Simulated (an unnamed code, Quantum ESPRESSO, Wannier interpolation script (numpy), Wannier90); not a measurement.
# Turning the moments of free-standing triangular Rh monolayer, spacing 2.74 A

The moments of free-standing triangular Rh monolayer, spacing 2.74 A are set along different axes. Does the Hall vector follow them, and does its size change?

Calculated with the unnamed code; PBE, plane waves, spinors with spin–orbit coupling; Wannier interpolation.

## 1. Set-up

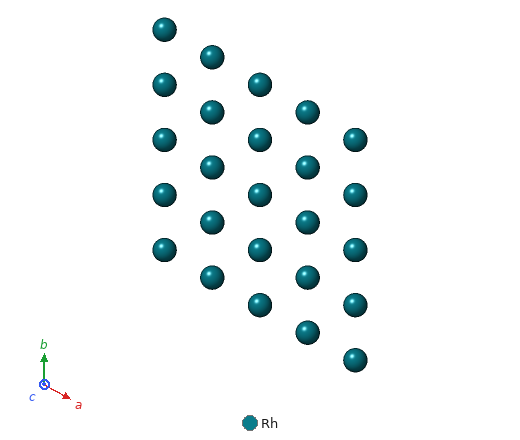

The cell as given, from above (rhodium blue). 4×4×1 cells are drawn. Some periodic images of atoms are drawn too.

The cell holds 1 atom: 1 Rh. Its edges and angles: a = 2.740 Å, b = 2.740 Å, c = 14.000 Å, α = 90.0°, β = 90.0°, γ = 120.0°. model lattice. Vacuum lies along c.

 

## 2. The state with spin–orbit coupling, the unnamed code

Without spin–orbit coupling the anomalous Hall conductivity of a collinear magnet vanishes, so the run uses two-component states. It also sets the energy scale for the windows of the Wannier step. With the coupling on, the direction of the moments lowers the symmetry and decides which components may be finite. A path through the zone is solved too, as a test for the model.

Starting order: parallel moments, majority spin along (0.00, 0.00, 1.00).

File input.yaml:

```yaml
crystal:
  lattice:
    - [2.74, 0.0, 0.0]
    - [-1.37, 2.37291, 0.0]
    - [0.0, 0.0, 14.0]
  atoms:
    - { symbol: Rh, position: [0.0, 0.0, 0.5], spin: 1.0, spin_axis: [0.0, 0.0, 1.0] }
kpoints:
  mp_grid: { grid: [9, 9, 1] }
  band_path:
    path:
      - [0.0, 0.0, 0.0]
      - [0.4999999689, 4.15e-08, 0.0]
      - [0.3333333126, 0.3333333955, 0.0]
      - [0.0, 0.0, 0.0]
    npoints: 15
scf:
  occupations: { method: fermi_dirac, width: 0.05 }
  n_extra_bands: 11
  max_iter: 120
hamiltonian:
  xc: pbe
  pseudopotentials: { kind: nc_fr }
magnetization:
  noncollinear: true
  spin_orbit: true
basis:
  ecutwfc: 960.0
output:
  write_bands: true
  eigenvalues: true
checkpoint:
  write: ck
```

Started as:

```sh
$ dft run input.yaml --threads 2 --pin off --max-ram 6144MiB --backend cpu --events-out ev --progress --plain --runs-dir out
```

Numbers of over 12 decimals in the logs are rounded to 6 here.

Log:

```text
Warning: basis.ecutwfc = 960 eV is below the records' recommended 1197.300995 eV, and the density's cutoff is lower with it unless basis.ecutrho_ratio is high enough to keep the records' density cutoff: compare with a run at a higher cutoff
scf.n_extra_bands = 11 over 17 filled bands (N_el = 17.0): the run solves 28 bands
Engine: dft, aarch64-unknown-linux-gnu
Pseudopotentials: kind: nc_fr
[...]
k-point 0: bands = [... 13 lower, -2.9155, -2.5815, -2.4029, -1.5827, -1.4203, -0.5802, -0.3891, 0.2948, ... 7 higher]
  k-point 1: bands = [... 13 lower, -2.9982, -2.4090, -2.3329, -2.0642, -1.5531, -1.2942, -0.5452, 1.0728, ... 7 higher]
  k-point 2: bands = [... 13 lower, -2.5979, -2.3324, -2.1918, -1.8860, -1.6620, -1.5711, -0.7175, 2.5214, ... 7 higher]
  k-point 11: bands = [... 13 lower, -2.8696, -2.7214, -2.4922, -2.1436, -1.0618, 6.9637, 7.1082, 7.1222, ... 7 higher]
[key lines of the parts left out:]
SCF converged after 16 iterations
Magnetization: |M| = 1.1995 μB,  M = (-0.0000, -0.0000, +1.1995) μB
Free energy (F): -3189.524852 eV
Fermi energy:    -1.197538 eV
```

Run time: 42 s. Hardware: 2 threads of Arm Neoverse V2, shared host; peak memory 0.7 GiB; 82 s of CPU time.

Numbers from this step:

```
Fermi energy  : -1.198 eV
magnetization : 1.200 μB
```

The run ends ferromagnetic, in the typed pattern.

The cutoff lies under the one recommended for these potentials, to save time; total energies need not be converged at it.

## 3. The Wannier set

The dense sums are done on a tight-binding model made from this coarse mesh. The frozen window covers the Fermi energy, where the model has to be best; the outer window reaches high to give the trial orbitals states to project on.

Trial orbitals: Rh 5s, Rh 5p and Rh 4d (18 spinor functions). The windows are counted from the Fermi energy of the run before: outer to 38.0 eV above it, frozen to 3.0 eV.

input.yaml, the sections that differ from step 2:

```yaml
kpoints:
  mp_grid: { grid: [9, 9, 1] }
checkpoint:
  read: ck
  post_process_only: true
output:
  wannier:
    kmesh: [6, 6, 1]
    projections:
      - { species: Rh, l: s, shell: 5 }
      - { species: Rh, l: p, shell: 5 }
      - { species: Rh, l: d, shell: 4 }
    seedname: w
    disentanglement:
      window: [-6.3, 36.8]
      frozen_window: [-6.3, 1.8]
      conv_tol: 1.0e-07
      mix: 1.0
    minimise: true
    conv_tol: 1.0e-05
    max_iter: 1500
    write_tb: true
    ahc: { kmesh: [18, 18, 1], sigma_tolerance_s_per_cm: 25.0 }
# crystal, scf, hamiltonian, magnetization, basis: as in step 2
```

Log:

```text
[...]
Rh: the file doesn't list 5p, so it is added from the neutral free atom
[...]
Crystal: 1 atoms, lattice volume = 91.025 Å³
Basis set: ecut = 960 eV, 6047 PW (Γ)
Bands: 28, of which v1, the nominal top of the filled ones, is band 17 counted from 1 (16 counted from 0)
Symmetry: 12 space group operations + 12 with time reversal
[...]
k-points: 12 of 81 (time reversal used)
[...]
k-point 2: bands = [... 13 lower, -2.5979, -2.3324, -2.1918, -1.8860, -1.6620, -1.5711, -0.7175, 2.5214, ... 7 higher]
  k-point 11: bands = [... 13 lower, -2.8696, -2.7214, -2.4922, -2.1436, -1.0618, 6.9637, 7.1082, 7.1222, ... 7 higher]
Wannier search: line search 1 of at most 1500: gauge-dependent spread (as the search counts it) 10.2831377 Å², largest recent change 2.8e0 Å² and fall left 1.1e-1 Å² against conv_tol 1.0e-5 Å², 0 stops escaped
[key lines of the parts left out:]
Magnetization: |M| = 1.1995 μB,  M = (+0.0000, +0.0000, +1.1995) μB
Free energy (F): -3189.524852 eV
Fermi energy:    -1.197538 eV
```

Run time: 5.5 min. Hardware: 2 threads; peak memory 2 GiB; 11 min of CPU time.

Read from the output:

```
gauge-invariant spread                         : 16.00 Å²
total spread                                   : 20.33 Å²
line searches of the spread                    : 75
subspace iterations                            : 77
mean miss of frozen states between mesh points : 0.01903 eV
```

The run warns that some states missed the solver's threshold; the test on the path below shows whether that reached the model.

## 4. Interpolation on dense meshes

Now the model is summed over the zone. Several meshes show the convergence; the finer ones use the symmetry of the state to skip equivalent points.

A script picks the subspace from the projections, lowers the spread by a short descent, and takes spin and orbital operators from the orthonormalised projections. Pairs of states closer than 0.02 eV are damped in the spin and orbital sums (the key broadening serves the optics alone). Meshes are rounded to multiples of the Wannier mesh, and the results are averaged over the point group, which imposes its zeros and equalities. The tops of the windows are set anew from the energies on the Wannier mesh. The key l_leaves_out drops the listed p shells from the orbital operator. The cell holds 14.0 Å along the normal, vacuum included. Logs give S/cm of that cell; tables and results give the sheet's conductance, and components with a current or field along the normal have no meaning. The axis is that of the majority spin, which the programs print as a positive magnetization.

File berry.in:

```
seed = w
model = projections
fermi_energy = -1.19754
temperature = 300
threads = 2
electrons = 9
moments = 0.000 -0.000 1.005
meshes = 66 66 1  150 150 1  222 222 1
reduce_mesh = true
outer_window = -6.3 36.31
frozen_window = -6.3 1.80
subspace_iterations = 15
spread_steps = 150
start = atomic
l_leaves_out = 2  # p shells of the metals
broadening = 0.1
plane = -0.5 -0.5 -0.0  1 0 0  0 1 0
plane_points = 61
node_window = 0.2
node_mesh = 14
tight_binding_limit = true
bands_file = bands.tsv
path = 0 0 0  0.49999997 4.15e-08 0  0.33333331 0.3333334 0  0 0 0
check_window = 1.5
```

Started as:

```sh
$ python berry.py berry.in
```

Log:

```text
Wannier interpolation of Berry-phase quantities

 bands 126, functions 18, k-points 36 (6 6 1), neighbours 8
 states in the outer window: 88 to 117; frozen: 10 to 14
 subspace: Omega_I = 15.6391 A^2 after 15 iterations; least singular value of the projections 5.58e-02; spread descent 150 steps; share on the trial orbitals 0.9373
 total spread 20.2477 A^2
   n      centre (A)                     spread (A^2)
   1    0.0312   -0.0048    7.9033     1.3837
   2   -0.3420    0.3563    7.5728     1.2432
   3   -0.0050   -0.0032    6.0601     1.4038
   4   -0.3896    0.3249    6.4310     1.2495
   5   -0.5696    0.0690    7.1102     1.2965
   6    0.4935    0.1097    7.5496     1.2463
[...]
sums are averaged over 24 operations of the point group (12 with time reversal)
 Fermi level of the model for 9 electrons at 300 K: -1.2134 eV (-16 meV from the typed one)

 bands on the path within 1.5 eV of the Fermi level: miss against the run's own, r.m.s. 16.3 meV, largest 114 meV (520 levels)
 model ready after 5 s

 anomalous Hall conductivity at the Fermi level (S/cm)
   mesh            T = 0: yz          zx          xy    |  T: yz          zx          xy       seconds   points summed
   66   66    1          0.0         0.0      -115.2  |         0.0         0.0      -124.2       1.2      4356
  150  150    1          0.0         0.0      -177.9  |         0.0         0.0      -109.1       0.7      2340
  222  222    1          0.0         0.0      -117.9  |         0.0         0.0      -106.4       1.4      4788
 mesh 66 66 1: spin Hall z:xy x:yz y:zx     242.7       0.2       8.1; orbital     704.3    -273.3    -220.8; Nernst   0.000   0.000  -1.410
 mesh 150 150 1: spin Hall z:xy x:yz y:zx     239.0       0.2       7.3; orbital     700.4    -273.3    -221.4; Nernst   0.000   0.000  -1.151
 mesh 222 222 1: spin Hall z:xy x:yz y:zx     238.5       0.2       7.3; orbital     700.7    -273.3    -221.2; Nernst   0.000   0.000  -1.118
 without the off-diagonal position elements, mesh 150 150 1, at T:         0.0         0.0      -117.2
 largest part removed by the averaging on the shifted mesh 66 66 1 (noise of model and mesh): ahc 0, shc 9, ohc 96

 at the Fermi level, T = 300 K: states below 9.000, density of states 2.326 /eV a cell
 anomalous Nernst conductivity yz zx xy (A/(m K)):     0.000     0.000    -1.118
 plasma energies xx yy zz (eV):    4.406    4.406    0.000
 spin moment of the model (muB):    0.000    0.000    1.287
 orbital moment about the atoms (muB):   0.0000   0.0000   0.0929
 spin Hall conductivity ((hbar/e) S/cm); rows current, columns field
   x         0.0        0.0        0.0
             0.0        0.0        0.2
             0.0       -7.3        0.0
   y         0.0        0.0       -0.2
             0.0        0.0        0.0
             7.3        0.0        0.0
   z         0.0      238.5        0.0
          -238.5        0.0        0.0
             0.0        0.0        0.0
 orbital (atom-centred) Hall conductivity ((hbar/e) S/cm); rows current, columns field
   x         0.0        0.0        0.0
             0.0        0.0     -273.3
             0.0      221.2        0.0
   y         0.0        0.0      273.3
             0.0        0.0        0.0
          -221.2        0.0        0.0
   z         0.0      700.7        0.0
          -700.7        0.0        0.0
             0.0        0.0        0.0
[...]
curvature map on 61 x 61 points: largest |Omega| x y z (A^2)        1.5        1.5      243.7

 touching points of neighbouring bands within 0.2 eV: 3 found (0 s; the search isn't exhaustive)
    k (fractional)              lower band  E-EF (eV)  Chern number
   0.4829  -0.4448   0.0000        7       0.120 line or unresolved
   0.4903  -0.3835   0.0000        8       0.006 line or unresolved
  -0.3195   0.2829   0.0000        9      -0.048 line or unresolved

 done after 10 s
```

It took 11 s on 2 threads; peak memory 0.38 GiB; 14 s of CPU time.

The model follows the run's bands within 1.5 eV of the Fermi energy to 16 meV r.m.s. and 114 meV at worst, inside the 50 and 400 meV that were set as limits.

On the meshes from coarse to fine the Hall conductance at 300 K reads -0.449, -0.394 and -0.385 e²/h. The last step changes it by about 2 %.

On the meshes from coarse to fine the spin Hall component z:xy at 300 K reads 0.877, 0.864 and 0.862 (hbar/e) e²/h. The last step changes it by under 1 %, so at the Fermi energy the sum has settled for this model.

T = 300 K, mesh [222, 222, 1]. Anomalous Hall conductivity, xy against shift of the Fermi energy, zero at the neutral filling:

```csv
shift of the Fermi energy (eV),"anomalous Hall conductivity, xy (e²/h)"
-1.4,-1.01
-1.2,0.867
-1.0,-0.985
-0.8,-2.17
-0.6,-1.86
-0.4,-0.226
-0.2,-0.837
0.0,-0.385
0.2,0.084
0.4,0.495
0.6,1.06
0.8,0.987
1.0,0.714
1.2,0.399
1.4,0.259
```

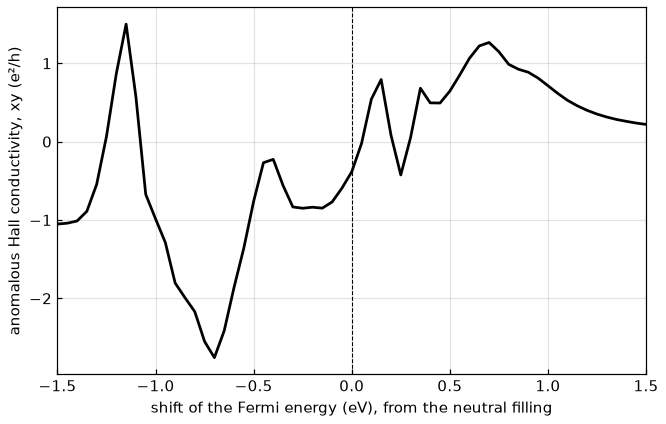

Anomalous Hall conductivity, xy, plotted against shift of the Fermi energy.

T = 300 K, mesh [222, 222, 1]. Spin Hall conductivity, z:xy against shift of the Fermi energy, zero at the neutral filling:

```csv
shift of the Fermi energy (eV),"spin Hall conductivity, z:xy ((hbar/e) e²/h)"
-1.4,-0.511
-1.2,-0.193
-1.0,0.159
-0.8,0.111
-0.6,0.577
-0.4,1.21
-0.2,0.827
0.0,0.862
0.2,1.12
0.4,0.504
0.6,0.811
0.8,0.722
1.0,0.549
1.2,0.360
1.4,0.265
```

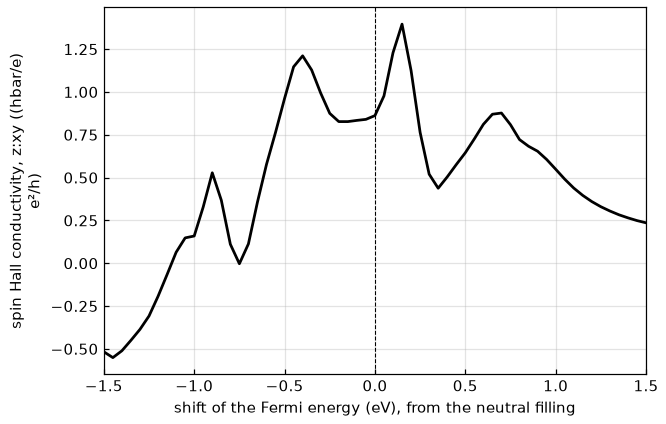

Spin Hall conductivity, z:xy, plotted against shift of the Fermi energy.

## 5. Self-consistent run, the unnamed code

The moments are set along another axis, and the chain is run anew.

Starting order: parallel moments, majority spin along (1.00, 0.00, 0.00).

input.yaml, the sections that differ from step 3:

```yaml
crystal:
  lattice:
    - [2.74, 0.0, 0.0]
    - [-1.37, 2.37291, 0.0]
    - [0.0, 0.0, 14.0]
  atoms:
    - { symbol: Rh, position: [0.0, 0.0, 0.5], spin: 1.0, spin_axis: [1.0, 0.0, 0.0] }
kpoints:
  mp_grid: { grid: [9, 9, 1] }
  band_path:
    path:
      - [0.0, 0.0, 0.0]
      - [0.4999999689, 4.15e-08, 0.0]
      - [0.3333333126, 0.3333333955, 0.0]
      - [0.0, 0.0, 0.0]
    npoints: 15
output:
  write_bands: true
  eigenvalues: true
checkpoint:
  write: ck
# scf, hamiltonian, magnetization, basis: as in step 3
```

Started as:

```sh
$ dft run input.yaml --threads 2 --pin off --max-ram 6144MiB --backend cpu --events-out ev --progress --plain --runs-dir out
```

Log:

```text
[...]
Crystal: 1 atoms, lattice volume = 91.025 Å³
Basis set: ecut = 960 eV, 6047 PW (Γ)
Bands: 28, of which v1, the nominal top of the filled ones, is band 17 counted from 1 (16 counted from 0)
Symmetry: 4 space group operations + 4 with time reversal
[...]
k-points: 25 of 81
Projection manifold: j_resolved (fully-relativistic pseudo-atomic orbitals)
[...]
k-point 0: bands = [... 13 lower, -2.7060, -2.7017, -2.3892, -1.5216, -1.5035, -0.4692, -0.4662, 0.2988, ... 7 higher]
  k-point 1: bands = [... 13 lower, -2.8224, -2.4359, -2.2452, -2.1486, -1.5689, -1.2575, -0.5432, 1.0771, ... 7 higher]
  k-point 2: bands = [... 13 lower, -2.5614, -2.3303, -2.2321, -1.8313, -1.6291, -1.6256, -0.7109, 2.5258, ... 7 higher]
  k-point 24: bands = [... 13 lower, -2.8982, -2.4255, -2.0646, -1.4899, -1.1052, 1.3827, 1.8186, 5.4305, ... 7 higher]
[key lines of the parts left out:]
SCF converged after 18 iterations
Magnetization: |M| = 1.1972 μB,  M = (+1.1972, +0.0000, +0.0000) μB
Free energy (F): -3189.528031 eV
Fermi energy:    -1.202671 eV
```

Elapsed: 57 s, on 2 threads; peak memory 0.8 GiB; 1.9 min of CPU time.

Numbers from this step:

```yaml
fermi_energy: -1.203 eV
magnetization: 1.197 μB
```

The run ends ferromagnetic, in the typed pattern.

(Continued in part 2 of 2.)

[Logs and program files are shortened in this print: banners, set-up blocks, solver, clock and traceback lines can be left out without a mark of their own.]

[Logs are printed without paths, hosts, clocks, repeated set-up lines and the standing remarks that a program may print on its own settings, such as how far it seeks lower states.]

[Hosts, paths, dates, database ids (printed as entryN), source tags and the programs' standing remarks are cut or masked in the printed files.]

[Where a cell is said to come from a database of computed structures, the database is the Materials Project.]

[Lattice constants of own cells that a recipe calls measured were typed without a cited source.]

[This study's Quantum ESPRESSO runs used version 7.5.]
